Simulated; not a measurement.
System: GeC₅N₈, space group Pm (No. 6) (cell built by us, not taken from a database).

Starting cell:
```xyz
14
Lattice="6.5588 0.0000 0.1067 0.0000 2.5147 0.0000 -3.1874 0.0000 5.8728" Properties=species:S:1:pos:R:3 pbc="T T T"
Ge    1.2639    1.2573    4.9877
C     4.6968    0.0000    1.5337
C     3.2010    0.0000    3.4175
C     0.1221    1.2573    2.3897
C    -1.4166    1.2573    4.4960
C     2.0912    0.0000    1.0771
N    -0.0987    1.2573    3.8613
N     3.3271    0.0000    1.9449
N     2.5095    1.2573    3.7135
N     1.7630    0.0000    6.0541
N    -2.1657    0.0000    4.2075
N     5.3060    1.2573    2.0819
N     0.8295    0.0000    1.8970
N     2.1701    1.2573    0.1950
```

Computed with an electronic-structure code: Born effective charges by linear response at the zone centre, in units of the proton charge, Cartesian axes of the given cell; DFT, r2SCAN, plane waves, PAW. Level: r2SCAN, no spin polarisation.

periodic directions 3; potentials PAW; wave cutoff 500 eV; k mesh 4×8×4.

Predict the mean Born effective charge of each atom. The cases: Ge; C 1; C 2; C 3; C 4; C 5; N 1; N 2; N 3; N 4; N 5; N 6; N 7; N 8.

The largest in size is that of Ge, 3.33 e, and the charges add up to 0.00 e. N 2 and N 4 are equally anisotropic; for N 4: its diagonal components run from −2.93 to −1.35 e. The Born charge xx, in e, is 3.514 for Ge, 2.203 for C 1, 2.165 for C 2, 2.402 for C 3, 2.280 for C 4, 2.953 for C 5, −2.196 for N 1, −2.532 for N 2, −1.920 for N 3, −1.352 for N 4, −2.027 for N 5, −1.996 for N 6, −2.092 for N 7 and −1.402 for N 8. The Born charge zz, in e, is 3.390 for Ge, 2.630 for C 1, 2.576 for C 2, 2.882 for C 3, 2.524 for C 4, 2.322 for C 5, −2.636 for N 1, −2.282 for N 2, −1.514 for N 3, −2.934 for N 4, −1.348 for N 5, −1.777 for N 6, −1.562 for N 7 and −2.272 for N 8.

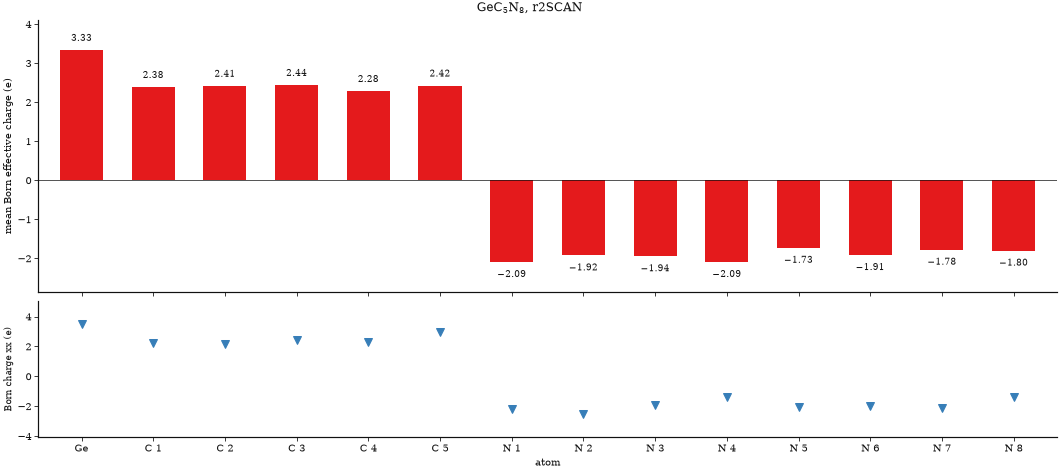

Limits of the calculation: empty bands loosely converged; reference bands not vouched for.

The run behind this (14 atoms in its input) took 68 s (wall time) on one NVIDIA H100 GPU, with 2 threads of AMD EPYC 7R13 (Zen 3). The host was shared, and the program was a development build.
